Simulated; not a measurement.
# Phonons of SnF

A single layer of SnF with a hexagonal cell, 4.5 Å from its lowest to its highest nuclei, with a = 5.021 Å in the plane. The plot shows phonons computed with PBE by density-functional perturbation theory on 3 × 3 × 1 wavevectors (a plane-wave cutoff of 420 eV and 12 × 12 × 1 k-points). Acoustic and optical branches have colours of their own. The density of states is smoothed a little.

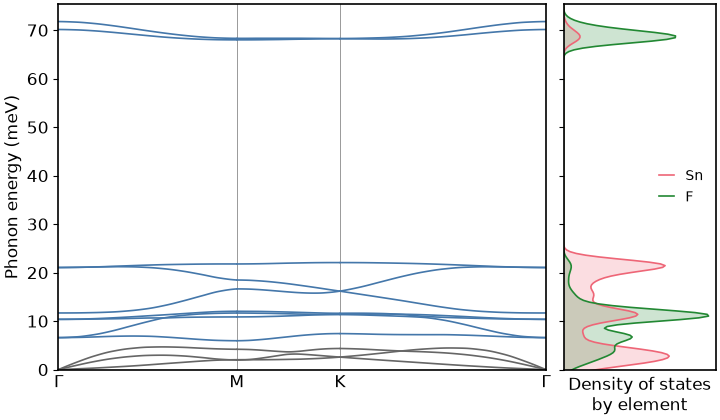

12 branches are drawn, three for each of the four atoms of the primitive cell. The top of the dispersion is 71.8 meV, reached at Γ. Between 22.1 and 68.0 meV there are no modes; this gap parts the lower 10 branches from the upper 2. Sn has most of the kinetic energy under the gap (about 55 %), F over it (about 85 %). Half of the modes lie below 11.5 meV, and the density of states is highest near 11.4 meV.

Measured cost: 17 min on 4 threads of Arm Neoverse V1, shared host (DFPT phonons, PBE, SnF, 4 atoms, k-mesh 12×12×1, cutoff 420 eV, q-mesh 3×3×1).
